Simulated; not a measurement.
Input

```
crystal:
  periodic: [false, false, false]
  atoms:
    - {symbol: O, position_ang: [-0.713016, -0.233713, 1.549277]}
    - {symbol: C, position_ang: [-0.071907, -0.763207, 0.410699]}
    - {symbol: C, position_ang: [0.129071, 0.217050, -0.654012]}
    - {symbol: C, position_ang: [0.305528, 1.041673, -1.500868]}
    - {symbol: F, position_ang: [0.486774, 1.915354, -2.408840]}
    - {symbol: H, position_ang: [-0.227744, 0.547026, 1.829403]}
    - {symbol: H, position_ang: [0.897030, -1.211207, 0.669324]}
    - {symbol: H, position_ang: [-0.713536, -1.570175, 0.049317]}
basis:
  gaussian: {orbitals: def2-TZVPP}
hamiltonian: {xc: pbe0, dispersion: d4}
output: {orbitals: {seedname: orbitals}}
```

Run with:

```sh
dft run in.yaml --threads 2 --pin off --events-out ev --progress --plain --max-ram 4352MiB
```

Geometry: PBE0-D4/def2-TZVP.

Method: RKS PBE0-D4/def2-TZVPP.

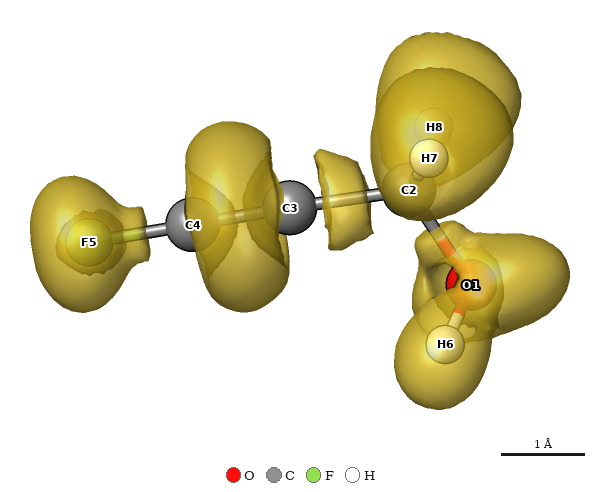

C3H3FO (SMILES OCC#CF). Isosurface of the electron localisation function at 0.75 (yellow), seen across its widest extent. Core shells and regions of very low density are left out.

> Identify the bonds, lone pairs and shells in this picture.

The ELF exceeds this value in two regions between bonded C–C atoms (shared pairs), two regions around hydrogen nuclei, one region on F in which the atom's valence shell and bonds are merged and one joined region spread over several atoms (H, O), in which their bonds and any lone pairs are merged.

Values along some short contacts:
C–C (1.20 Å): the ELF peaks at about 0.80 between the atoms; a multiple bond. C–F (1.27 Å): the ELF peaks at about 0.85 between the atoms (a polar covalent bond).

The PBE0-D4/def2-TZVPP single point behind this (8 atoms in its input) needed 2.6 s on 2 threads of Arm Neoverse V2. The host was shared with other jobs. The program was a development build.
